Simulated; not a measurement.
# Relaxation around an Al vacancy in AlN

An Al vacancy in AlN, a crystal with space group F4̄3m: neutral, in a supercell of 53 atoms whose total spin moment was set to 1 μB. The atoms were relaxed with PBE.

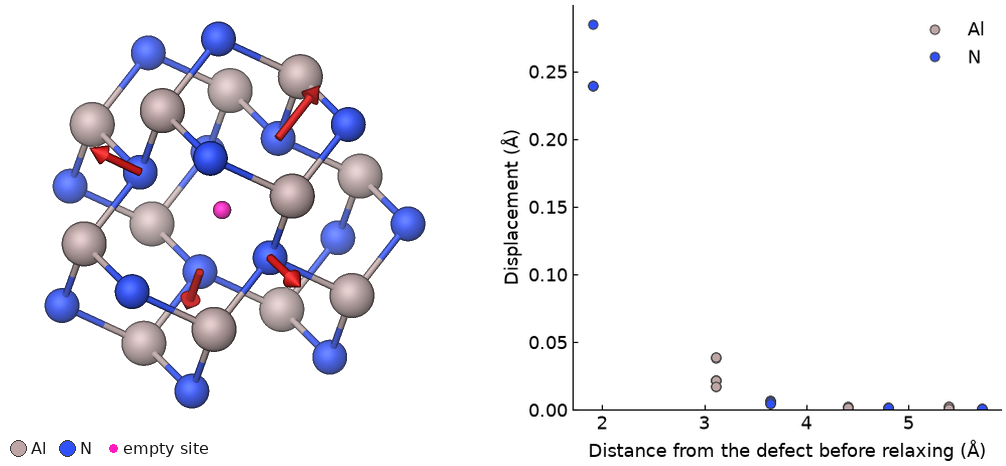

Left: the surroundings of the defect before relaxing, with arrows 5 times as long as the displacements. Right: how far each atom moves.

The nearest neighbours of the empty site are four N. Their distance from it grows from 1.91 to 2.16 Å on average. The largest displacement is 0.29 Å; beyond 4.7 Å, half the shortest distance between a defect and its periodic image, no atom moves by more than 0.01 Å.

Cost of the run (relaxation of atoms, PBE, spin-polarised, Al26N27, 53 atoms, k-mesh 1×1×1, cutoff 420 eV): 31 s of wall time on 4 threads of Arm Neoverse V2, shared host.
